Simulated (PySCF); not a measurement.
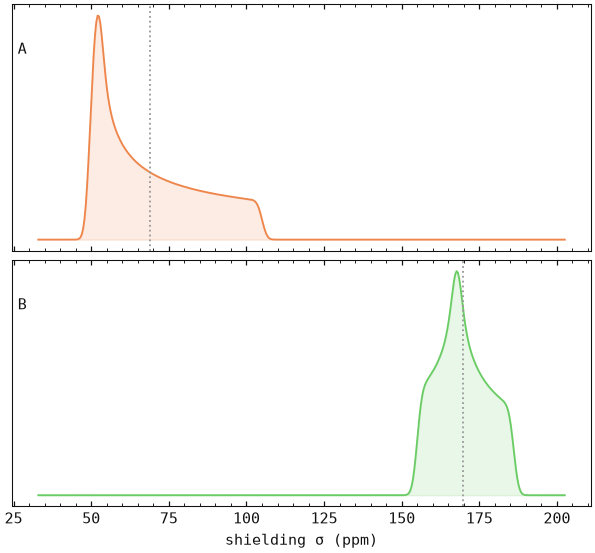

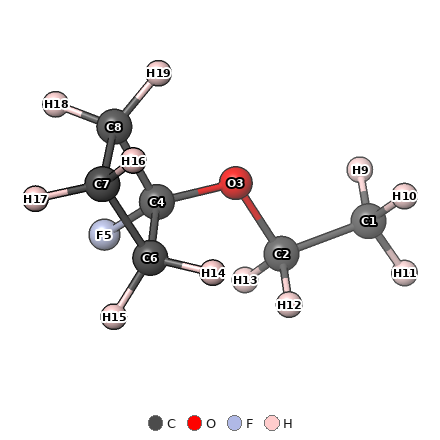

Static powder patterns (¹³C) from GIAO shielding tensors of C₆H₁₁FO, SMILES CCOC1(F)CCC1, PBE0/pcSseg-1 with PySCF 2.14.0, at a GFN2-xTB geometry (no frequency check); absolute shielding, one fixed geometry of the isolated molecule without any motion, no dipolar terms. The dotted line is the isotropic value; skew is 3(σiso − σ22)/span.

> The panels belong to C1 and C4. Which is which?

panel A: C4, σ11, σ22, σ33 = 49, 52, 105 ppm, isotropic 69, span 56 ppm, skew 0.89; panel B: C1, σ11, σ22, σ33 = 155, 168, 186 ppm, isotropic 170, span 31 ppm, skew 0.18.

Known limits of this run: the tight-binding geometry is rougher than a DFT one and adds to the error; one conformer of a flexible molecule.

The PBE0/pcSseg-1 NMR shielding run behind this (19 atoms in its input) took 29 s of wall time on one thread of Arm Neoverse V1, with a peak memory of 0.85 GiB. The host was shared, so the time is rough.
